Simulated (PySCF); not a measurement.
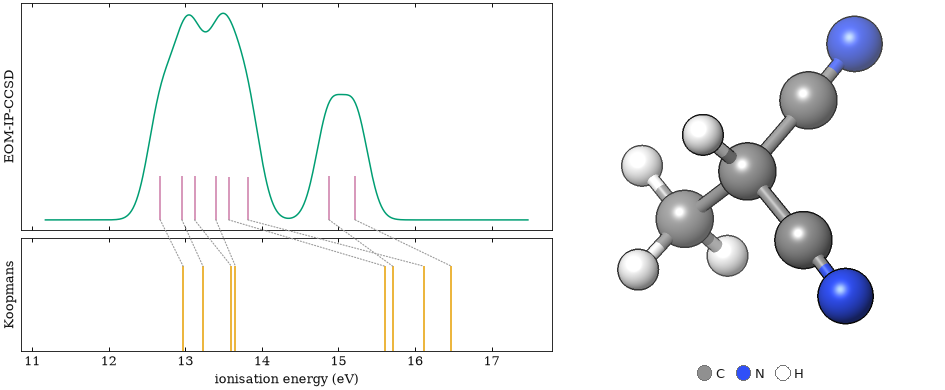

Valence photoelectron lines of C₄H₄N₂, SMILES CC(C#N)C#N: vertical EOM-IP-CCSD/aug-cc-pVDZ (frozen core, PySCF, at a PBE0-D3(BJ)/def2-SVP geometry (no frequency check); 8 lines, one for each of the 8 highest orbitals, so a line of a deeper orbital can be missing among them) above, Hartree-Fock orbital energies with the sign turned below, non-relativistic; dotted lines join each line to its leading orbital. Stick heights are one-hole weights (summed over degenerate lines), not cross-sections; Gaussian width 0.40 eV.

Q: Do correlation and relaxation change the order of the lines?

A: Yes: in order of rising energy the holes are HOMO, HOMO−1, HOMO−2, HOMO−3, HOMO−4, HOMO−6, HOMO−5, HOMO−7.

Q: List the lines.

A:
```csv
hole,EOM-IP-CCSD (eV),Koopmans (eV),one-hole weight
HOMO,12.67,12.97,0.96
HOMO-1,12.96,13.23,0.95
HOMO-2,13.12,13.60,0.95
HOMO-3,13.40,13.66,0.95
HOMO-4,13.57,15.60,0.94
HOMO-6,13.82,16.11,0.93
HOMO-5,14.88,15.71,0.96
HOMO-7,15.22,16.48,0.95
```

Known limits of this run: small basis, so the lines can lie some tenths of an eV too low.

Cost: the PySCF run behind this (10 atoms in its input) needed 7.4 min of wall time on one thread (processor not recorded).
